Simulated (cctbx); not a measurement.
# Structure factors of MnSe: free atoms against the crystal

MnSe (space group Fm3̄m, No. 225), with a = 5.363 Å. Static structure factors of the conventional cell, from a density by PBE in GPAW (a 450 eV cutoff and 6 × 6 × 6 k-points), are set against those of free spherical atoms at the same places. The cell and the atoms were relaxed with PBE first. The run is spin-polarised and started ferromagnetic. The right panel gives the relative changes of the structure factors for X-rays and for electrons, without the weakest reflections.

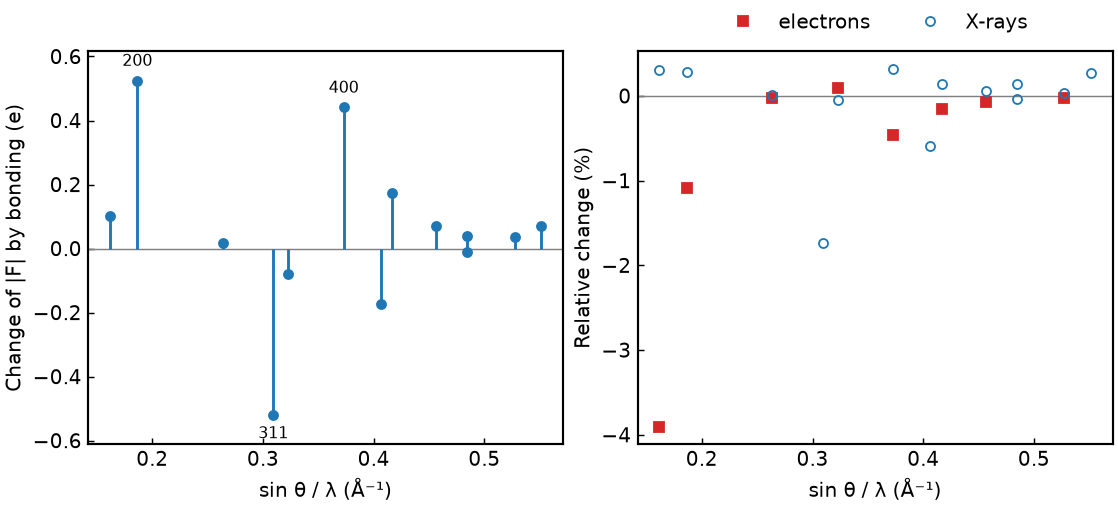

Among the reflections shown the largest change is on 200: |F| goes from 187.84 to 188.37 e, a change of +0.3 %. Electrons feel the nuclei and the electrons together, and at low angles the two nearly cancel, so the same change of density weighs more: for electrons the structure factor of 111 changes by −3.9 %, for X-rays by 0.3 %.

Values given without a source come from calculations.

Measured cost of this study's runs, whether or not they are used above (MnSe), on shared hosts:

| program | run | level | atoms | k-mesh | cutoff | hardware | wall time |
| --- | --- | --- | --- | --- | --- | --- | --- |
| GPAW | SCF and density | PBE, spin-polarised | 2 | 6×6×6 | 450 eV | 4 MPI ranks of Arm Neoverse N1 | 19 s |
| cctbx | structure factors | – | – | – | – | 1 thread of Arm Neoverse N1 | 0.78 s |

Each time is that of one step. Some steps read the files of earlier runs, which need not all be listed here.
